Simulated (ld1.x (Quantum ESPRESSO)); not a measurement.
**An ultrasoft potential for Ho, from input to tests**

Aim: build the potential from the settings below, then test how well it stands in for the atom: other configurations, scattering, ghost states and the plane-wave cutoff that it needs.

The numbers are computed with ld1.x (Quantum ESPRESSO) 7.5 (PBEsol, scalar-relativistic, spin-unpolarised reference atom).

## 1. The design

The settings as typed:

* element: holmium (Ho, Z = 67)
* type: ultrasoft
* frozen core: [Kr] 4d10
* valence charge: 21
* reference configuration: 4f11 5s2 5p6 5d0 6s2 6p0
* partial waves: 5s (bound): rcut 1.70, rcutus 2.30 bohr; 6s (bound): rcut 1.70, rcutus 2.30 bohr; 5p (bound): rcut 2.05, rcutus 2.30 bohr; 6p (bound, empty): rcut 2.05, rcutus 2.30 bohr; 5d (bound, empty): rcut 2.50, rcutus 3.10 bohr; 5d channel at 2.55 Ry: rcut 2.50, rcutus 3.10 bohr; 4f (bound): rcut 0.75, rcutus 0.95 bohr; 4f channel at 0.75 Ry: rcut 0.75, rcutus 0.95 bohr
* local potential: all-electron potential smoothed inside 2.85 bohr (lloc = -1)
* core correction: not asked for
* augmentation charge: PSQ, radius 0.85 bohr

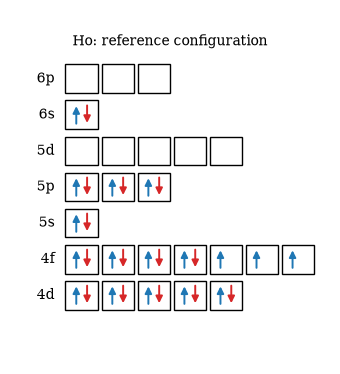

The outer shells as boxes. The arrows follow Hund's rule for the drawing; the calculation itself is spin-unpolarised.

An earlier all-electron run gives the scale for the radii.

All-electron outer shells of the reference configuration (PBEsol, scalar-relativistic, ld1.x):

```
shell  level (eV)  outermost node (bohr)  outermost maximum (bohr)
   4p     -302.67                   0.27                      0.51
   4d     -159.03                   0.25                      0.53
   5s      -50.42                   0.61                      1.13
   5p      -25.90                   0.66                      1.29
   6s       -3.81                   1.54                      3.43
   4f       -3.19                      –                      0.53
   6p       -1.13                   1.90                      4.75
   5d       -1.06                   0.75                      2.11
```

## 2. The generation run

The input, Ho.in:

```
 &input
   title='Ho', zed=67., rel=1, dft='PBESOL', iswitch=3,
   config='[Xe] 4f11 5d0 6s2 6p0',
   nld=4, rlderiv=3.35, eminld=-6.0, emaxld=5.0, deld=0.02
 /
 &inputp
   pseudotype=3, tm=.true., lloc=-1, rcloc=2.85,
   nlcc=.false.,
   which_augfun='PSQ', rmatch_augfun=0.85,
   file_pseudopw='Ho.UPF', file_wfcaegen='ae.wfc', file_wfcncgen='nc.wfc', file_beta='beta', file_chi='chi', file_wfcusgen='us.wfc'
 /
8
5S  1  0   2.00   0.00  1.70  2.30  0.0
6S  2  0   2.00   0.00  1.70  2.30  0.0
5P  2  1   6.00   0.00  2.05  2.30  0.0
6P  3  1   0.00   0.00  2.05  2.30  0.0
5D  3  2   0.00   0.00  2.50  3.10  0.0
5D  3  2   0.00   2.55  2.50  3.10  0.0
4F  4  3  11.00   0.00  0.75  0.95  0.0
4F  4  3   0.00   0.75  0.75  0.95  0.0
 &test
   configts(1)='4f11 5s2 5p6 5d0 6s2 6p0'
 /
```

Command:

```bash
$ ld1.x < Ho.in > Ho.out
```

The output, Ho.out (without the banner and most projector matrices):

```text
     Program LD1 v.7.5
     --------------------------- All-electron run ----------------------------

     Ho
     scalar relativistic calculation

     atomic number is 67.00
     dft =PBESOL   lsd =0 sic =0 latt =0  beta=0.20 tr2=1.0E-14
     Exchange-correlation= PBESOL
                           (   1   4  10   8   0   0   0)
     mesh =1265 r(mesh) =  99.01857 a.u. xmin = -7.00 dx = 0.01250
     1 Ry =  13.60569312 eV, c = 137.03599908

     n l     nl                  e(Ry)          e(Ha)          e(eV)
     1 0     1S 1( 2.00)     -4077.6071     -2038.8036    -55478.6712
     2 0     2S 1( 2.00)      -682.0641      -341.0320     -9279.9548
     2 1     2P 1( 6.00)      -604.2869      -302.1434     -8221.7421
     3 0     3S 1( 2.00)      -152.3181       -76.1590     -2072.3932
     3 1     3P 1( 6.00)      -128.5556       -64.2778     -1749.0882
     4 0     4S 1( 2.00)       -30.0656       -15.0328      -409.0635
     4 1     4P 1( 6.00)       -22.2458       -11.1229      -302.6697
     3 2     3D 1(10.00)       -98.4044       -49.2022     -1338.8605
     5 0     5S 1( 2.00)        -3.7056        -1.8528       -50.4178
     5 1     5P 1( 6.00)        -1.9033        -0.9517       -25.8962
     4 2     4D 1(10.00)       -11.6885        -5.8443      -159.0303
     4 3     4F 1(11.00)        -0.2342        -0.1171        -3.1868
     5 2     5D 1( 0.00)        -0.0778        -0.0389        -1.0587
     6 0     6S 1( 2.00)        -0.2797        -0.1399        -3.8059
     6 1     6P 1( 0.00)        -0.0828        -0.0414        -1.1269

     final scf error:  9.6E-15 reached in  30 iterations

     Etot =  -25224.498643 Ry,  -12612.249321 Ha, -343196.787715 eV

     Ekin =   27281.050654 Ry,   13640.525327 Ha,  371177.603276 eV
     Encl =  -61828.697018 Ry,  -30914.348509 Ha, -841222.277822 eV
     Eh   =    9855.420429 Ry,    4927.710215 Ha,  134089.825957 eV
     Exc  =    -532.272708 Ry,    -266.136354 Ha,   -7241.939126 eV

     normalization and overlap integrals

     s(1S/1S) =  1.000000  <r> =   0.0207  <r2> =    0.0006  r(max) =   0.0132
     s(2S/2S) =  1.000000  <r> =   0.0881  <r2> =    0.0092  r(max) =   0.0749
     s(2P/2P) =  1.000000  <r> =   0.0781  <r2> =    0.0074  r(max) =   0.0605
     s(3S/3S) =  1.000000  <r> =   0.2299  <r2> =    0.0604  r(max) =   0.2113
     s(3P/3P) =  1.000000  <r> =   0.2289  <r2> =    0.0607  r(max) =   0.2086
     s(4S/4S) =  1.000000  <r> =   0.5189  <r2> =    0.3040  r(max) =   0.4821
     s(4P/4P) =  1.000000  <r> =   0.5503  <r2> =    0.3446  r(max) =   0.5068
     s(3D/3D) =  1.000000  <r> =   0.2079  <r2> =    0.0507  r(max) =   0.1687
     s(5S/5S) =  1.000000  <r> =   1.2765  <r2> =    1.8369  r(max) =   1.1278
     s(5P/5P) =  1.000000  <r> =   1.5214  <r2> =    2.6431  r(max) =   1.2941
     s(4D/4D) =  1.000000  <r> =   0.5966  <r2> =    0.4134  r(max) =   0.5261
     s(4F/4F) =  1.000001  <r> =   0.8560  <r2> =    1.0308  r(max) =   0.5261
     s(5D/5D) =  1.000000  <r> =   3.5465  <r2> =   16.4025  r(max) =   2.1071
     s(6S/6S) =  1.000000  <r> =   4.0473  <r2> =   18.6789  r(max) =   3.4308
     s(6P/6P) =  1.000000  <r> =   5.8534  <r2> =   39.7455  r(max) =   4.7484

     ------------------------ End of All-electron run ------------------------

     --------------------- Generating US pseudopotential ---------------------

      Generating local potential from pseudized AE potential:
      Matching radius rcloc =   2.8500

      Local pseudo, rcloc= 2.844 Estimated cut-off energy=     3.03 Ry
      Wfc-us  5S rcutus= 2.329  Estimated cut-off energy=    10.47 Ry
      Wfc-us  6S rcutus= 2.329  Estimated cut-off energy=    21.32 Ry
      Wfc-us  5P rcutus= 2.329  Estimated cut-off energy=    15.60 Ry
      Wfc-us  6P rcutus= 2.329  Estimated cut-off energy=    28.48 Ry
      Wfc-us  5D rcutus= 3.066  Estimated cut-off energy=    12.01 Ry
      Wfc-us  5D rcutus= 3.066  Estimated cut-off energy=    11.77 Ry
      Wfc-us  4F rcutus= 0.947  Estimated cut-off energy=   174.93 Ry
      Wfc-us  4F rcutus= 0.947  Estimated cut-off energy=   181.07 Ry

     Q pseudized with Bessel functions
     Expected ecutrho=     965.4763 due to l1=  3   l2=  3

     ------------------- End of pseudopotential generation -------------------

     [... the all-electron block is printed once more ...]


     Computing logarithmic derivative in   3.36718
     Computing logarithmic derivative in   3.36718
     Computing the partial wave expansion
     R is outside the sphere for l=    0 j= 0.00
     R is outside the sphere for l=    0 j= 0.00
     R is outside the sphere for l=    1 j= 0.00
     R is outside the sphere for l=    1 j= 0.00
     R is outside the sphere for l=    2 j= 0.00
     R is outside the sphere for l=    2 j= 0.00
     R is outside the sphere for l=    3 j= 0.00
     R is outside the sphere for l=    3 j= 0.00

     ---------------------- Testing the pseudopotential ----------------------

     Ho
     scalar relativistic calculation

     atomic number is 67.00   valence charge is 21.00
     dft =PBESOL   lsd =0 sic =0 latt =0  beta=0.20 tr2=1.0E-14
     mesh =1265 r(mesh) =  99.01857 xmin = -7.00 dx = 0.01250

     n l     nl             e AE (Ry)        e PS (Ry)    De AE-PS (Ry)
     4 3     4F   1(11.00)       -0.23422       -0.23419       -0.00004
     1 0     5S   1( 2.00)       -3.70564       -3.70561       -0.00003
     2 1     5P   1( 6.00)       -1.90334       -1.90331       -0.00003
     3 2     5D   1( 0.00)       -0.07781       -0.07780       -0.00001
     2 0     6S   1( 2.00)       -0.27972       -0.27972       -0.00001
     3 1     6P   1( 0.00)       -0.08283       -0.08283       -0.00000

     eps = 6.4E-15  iter =  9

     Etot =  -25224.498643 Ry,  -12612.249321 Ha, -343196.787715 eV
     Etotps =  -361.488602 Ry,    -180.744301 Ha,   -4918.302981 eV

     Ekin =     192.417337 Ry,      96.208669 Ha,    2617.971241 eV
     Encl =    -729.636883 Ry,    -364.818441 Ha,   -9927.215521 eV
     Ehrt =     351.127567 Ry,     175.563783 Ha,    4777.333920 eV
     Ecxc =     -37.627104 Ry,     -18.813552 Ha,    -511.942833 eV
     Epseu=    -137.769518 Ry,     -68.884759 Ha,   -1874.449788 eV

     ---------------------- End of pseudopotential test ----------------------
```

Run time: 1.9 s. Hardware: 1 thread of Neoverse-V1, shared host. This counts the later configuration tests of the new file too.

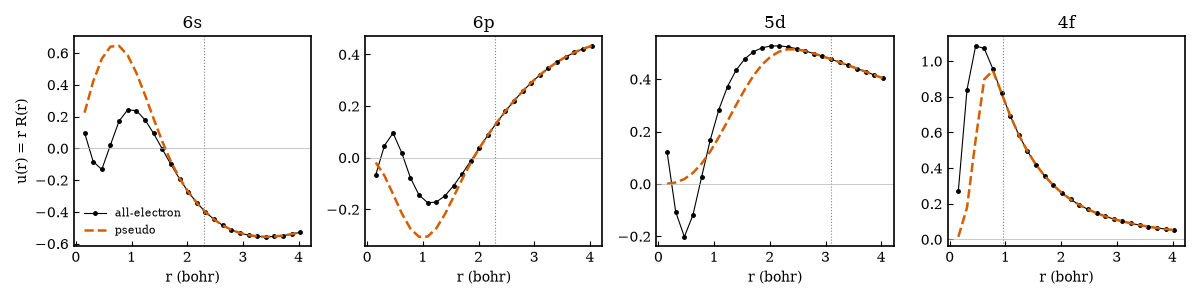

Bound waves of the atom and their pseudo partners (6s, 6p, 5d, 4f), with the matching radii dotted. The curves join 26 sampled radii, too few to resolve the innermost nodes.

## 3. Transferability test

The input, Ho.test.in:

```
 &input
   title='Ho', zed=67., rel=1, dft='PBESOL', iswitch=2,
   config='[Xe] 4f11 5d0 6s2 6p0'
 /
 &test
   file_pseudo='Ho.UPF', nconf=8,
   configts(1)='4f11 5s2 5p6 5d0 6s2 6p0',
   configts(2)='4f11 5s2 5p6 5d0 6s1 6p0',
   configts(3)='4f11 5s2 5p6 5d0 6s0 6p0',
   configts(4)='4f10 5s2 5p6 5d0 6s0 6p0',
   configts(5)='4f9 5s2 5p6 5d0 6s0 6p0',
   configts(6)='4f11 5s2 5p6 5d0 6s0 6p2',
   configts(7)='4f11 5s1 5p6 5d0 6s2 6p0',
   configts(8)='4f11 5s2 5p5 5d0 6s2 6p0'
 /
```

Command:

```bash
$ ld1.x < Ho.test.in > Ho.test.out
```

Ho.test.out, the pseudopotential blocks, each with the warnings that came before it:

```text
     ---------------------- Testing the pseudopotential ----------------------

     Ho
     scalar relativistic calculation

     atomic number is 67.00   valence charge is 21.00
     dft =PBESOL   lsd =0 sic =0 latt =0  beta=0.20 tr2=1.0E-14
     mesh =1265 r(mesh) =  99.01857 xmin = -7.00 dx = 0.01250

     n l     nl             e AE (Ry)        e PS (Ry)    De AE-PS (Ry)
     4 3     4F   1(11.00)       -0.23422       -0.23419       -0.00004
     1 0     5S   1( 2.00)       -3.70564       -3.70561       -0.00003
     2 1     5P   1( 6.00)       -1.90334       -1.90331       -0.00003
     3 2     5D   1( 0.00)       -0.07781       -0.07780       -0.00001
     2 0     6S   1( 2.00)       -0.27972       -0.27972       -0.00001
     3 1     6P   1( 0.00)       -0.08283       -0.08283       -0.00000

     eps = 8.9E-15  iter =  9

     Etot =  -25224.498643 Ry,  -12612.249321 Ha, -343196.787714 eV
     Etotps =  -361.488601 Ry,    -180.744301 Ha,   -4918.302978 eV

     Ekin =     192.417337 Ry,      96.208669 Ha,    2617.971244 eV
     Encl =    -729.636883 Ry,    -364.818441 Ha,   -9927.215520 eV
     Ehrt =     351.127567 Ry,     175.563783 Ha,    4777.333919 eV
     Ecxc =     -37.627104 Ry,     -18.813552 Ha,    -511.942833 eV
     Epseu=    -137.769518 Ry,     -68.884759 Ha,   -1874.449788 eV

     ---------------------- End of pseudopotential test ----------------------

     ---------------------- Testing the pseudopotential ----------------------

     Ho
     scalar relativistic calculation

     atomic number is 67.00   valence charge is 21.00
     dft =PBESOL   lsd =0 sic =0 latt =0  beta=0.20 tr2=1.0E-14
     mesh =1265 r(mesh) =  99.01857 xmin = -7.00 dx = 0.01250

     n l     nl             e AE (Ry)        e PS (Ry)    De AE-PS (Ry)
     4 3     4F   1(11.00)       -0.71335       -0.71109       -0.00226
     1 0     5S   1( 2.00)       -4.19017       -4.18982       -0.00034
     2 1     5P   1( 6.00)       -2.38671       -2.38662       -0.00009
     3 2     5D   1( 0.00)       -0.49837       -0.49755       -0.00081
     2 0     6S   1( 1.00)       -0.65706       -0.65701       -0.00005
     3 1     6P   1( 0.00)       -0.39781       -0.39778       -0.00004

     eps = 1.7E-15  iter = 13

     Etot =  -25224.033918 Ry,  -12612.016959 Ha, -343190.464806 eV
     Etotps =  -361.023738 Ry,    -180.511869 Ha,   -4911.978189 eV
     dEtot_ae =       0.464725 Ry
     dEtot_ps =       0.464863 Ry,   Delta E=      -0.000138 Ry

     Ekin =     191.755479 Ry,      95.877740 Ha,    2608.966208 eV
     Encl =    -719.521192 Ry,    -359.760596 Ha,   -9789.584528 eV
     Ehrt =     341.357460 Ry,     170.678730 Ha,    4644.404839 eV
     Ecxc =     -37.340567 Ry,     -18.670283 Ha,    -508.044290 eV
     Epseu=    -137.274919 Ry,     -68.637459 Ha,   -1867.720419 eV

     ---------------------- End of pseudopotential test ----------------------

     Warning: n=4, l=3 expected 0 nodes, found 1
     ---------------------- Testing the pseudopotential ----------------------

     Ho
     scalar relativistic calculation

     atomic number is 67.00   valence charge is 21.00
     dft =PBESOL   lsd =0 sic =0 latt =0  beta=0.20 tr2=1.0E-14
     mesh =1265 r(mesh) =  99.01857 xmin = -7.00 dx = 0.01250

     n l     nl             e AE (Ry)        e PS (Ry)    De AE-PS (Ry)
     4 3     4F   1(11.00)       -1.27202       -1.26773       -0.00428
     1 0     5S   1( 2.00)       -4.75600       -4.75543       -0.00058
     2 1     5P   1( 6.00)       -2.94826       -2.94824       -0.00002
     3 2     5D   1( 0.00)       -0.98869       -0.98683       -0.00186
     2 0     6S   1( 0.00)       -1.06666       -1.06682        0.00016
     3 1     6P   1( 0.00)       -0.73905       -0.73926        0.00021

     eps = 9.8E-16  iter = 10

     Etot =  -25223.174249 Ry,  -12611.587125 Ha, -343178.768425 eV
     Etotps =  -360.163739 Ry,    -180.081869 Ha,   -4900.277304 eV
     dEtot_ae =       1.324393 Ry
     dEtot_ps =       1.324863 Ry,   Delta E=      -0.000469 Ry

     Ekin =     190.253059 Ry,      95.126529 Ha,    2588.524732 eV
     Encl =    -707.691297 Ry,    -353.845649 Ha,   -9628.630617 eV
     Ehrt =     330.440220 Ry,     165.220110 Ha,    4495.868234 eV
     Ecxc =     -37.049787 Ry,     -18.524893 Ha,    -504.088028 eV
     Epseu=    -136.115934 Ry,     -68.057967 Ha,   -1851.951624 eV

     ---------------------- End of pseudopotential test ----------------------
```

5 tests gave no usable energy difference (4f10 5s2 5p6 5d0 6s0 6p0; 4f9 5s2 5p6 5d0 6s0 6p0; 4f11 5s2 5p6 5d0 6s0 6p2; 4f11 5s1 5p6 5d0 6s2 6p0; others); the test run stopped with "negative rho".

Excitation and ionisation energies from 4f11 5s2 5p6 5d0 6s2 6p0, with the error of the potential. A star marks tests that logged a warning.

```tsv
valence configuration	charge	ΔE all-electron (eV)	error AE − PS (meV)
4f11 5s2 5p6 5d0 6s1 6p0	+1	6.323	-1.9
4f11 5s2 5p6 5d0 6s0 6p0 *	+2	18.019	-6.4
```

## 4. Scattering by logarithmic derivatives

Taken from the files of the generation run. The phase is arctan(r·u′/u) with u = r·R, unwrapped, with energies in Ry. A pole is an energy at which the radial function vanishes at the test radius. The pseudo phase is shifted by a multiple of π to meet the all-electron one at the reference energy. Levels narrower than the energy grid can be missing from the poles. The last column is the largest difference on the grid between −1 and +1 Ry.

| channel | radius (bohr) | reference (Ry) | poles AE | poles PS | window around the reference with phases within 0.05 rad (Ry) | largest difference near zero (rad) |
| --- | --- | --- | --- | --- | --- | --- |
| s | 3.37 | -0.28 | -3.70, 1.22 | -3.70, 1.18, 4.69 | below 2.3 | 0.004 |
| p | 3.37 | -0.08 | -1.86, 2.27 | -1.86, 2.23 | below 3.7 | 0.002 |
| d | 3.37 | -0.08 | 0.41, 4.21 | 0.41, 3.69 | below 3.7 | 0.001 |
| f | 3.37 | -0.23 | -0.22, 2.71 | -0.22, 2.72 | below 4.1 | 0.000 |

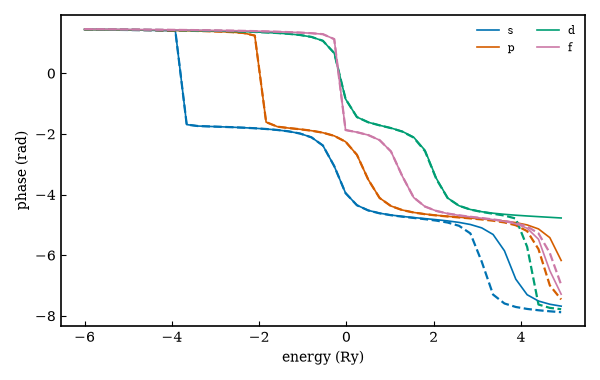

Phases by channel: all-electron solid, pseudo dashed.

## 5. Cutoff and ghost test in a Bessel basis

A separate test, outside the generator: the pseudo-atom's Hamiltonian at the reference potential is diagonalised in spherical Bessel functions j_l(qr) that vanish at 20 bohr, with q² up to the cutoff.

All-electron valence levels (Ry): 5s -3.7056, 6s -0.2797, 5p -1.9033, 6p -0.0828, 5d -0.0778, 4f -0.2342. The lowest levels of each channel (Ry) by cutoff; the last column sums, over occupied levels, occupation times the distance from the level at 400 Ry. A positive value at high cutoff is not a bound level.

```tsv
cutoff (Ry)	s #1	s #2	p #1	p #2	d #1	f #1	Σ f·Δε (mRy)
8	-3.6992	-0.2463	-1.8592	-0.0687	-0.0710	0.0973	3992.0
25	-3.7056	-0.2796	-1.9033	-0.0827	-0.0778	0.0973	3647.8
50	-3.7056	-0.2798	-1.9033	-0.0828	-0.0778	0.0973	3646.9
100	-3.7056	-0.2798	-1.9034	-0.0828	-0.0778	-0.0028	2545.8
180	-3.7056	-0.2798	-1.9034	-0.0828	-0.0778	-0.2312	33.4
230	-3.7056	-0.2798	-1.9034	-0.0828	-0.0778	-0.2337	6.5
400	-3.7056	-0.2798	-1.9034	-0.0828	-0.0778	-0.2343	0.0
```

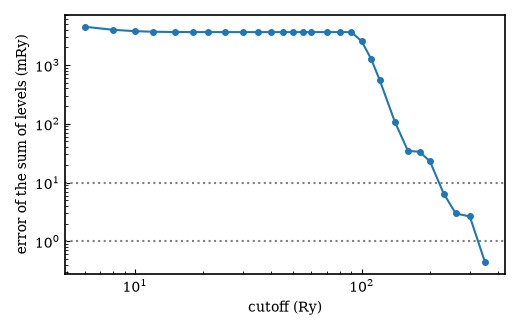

Occupation-weighted error of the valence levels against the cutoff; the dotted lines mark 10 and 1 mRy.

The sum stays within 10 mRy from 230 Ry and within 1 mRy only somewhere over 300 Ry. The sum leaves out empty levels, which can need more. Ghost test: no level below the all-electron spectrum of its channel (s, p, d, f tested).

## 6. Outcome

| quantity | value |
| --- | --- |
| cutoffs for 10 and 1 mRy, occupied levels | 230 Ry and over 300 Ry |
| bound ghosts | none found |
| largest test error (AE − PS) | -6.4 meV, for 4f11 5s2 5p6 5d0 6s0 6p0 (this test logged a warning) (5 tests unsolved) |
| largest phase difference near zero energy, channels read | 0.004 rad |
| lowest eigenvalue of the overlap (Bessel basis) | 0.119 (s) |
| density cutoff estimated by the generator | 965 Ry |

In words: By total energies transferability is good where solved: the largest error is 6.4 meV on 18.0 eV, for 4f11 5s2 5p6 5d0 6s0 6p0. The test run broke off, so later configurations gave nothing; the verdict rests on few tests. It counts as very hard, with 230 Ry needed at the looser tolerance. The tighter tolerance needs over 300 Ry, and converged work needs a cutoff nearer that. The slowest occupied level is 4f: taken alone it needs 230 Ry to come within 1 mRy, against 18 Ry for 6s. No bound ghost shows below the valence levels. Near zero energy the phases of the channels with partial waves agree within 0.004 rad. These are tests on the free atom; a crystal test is still owed.
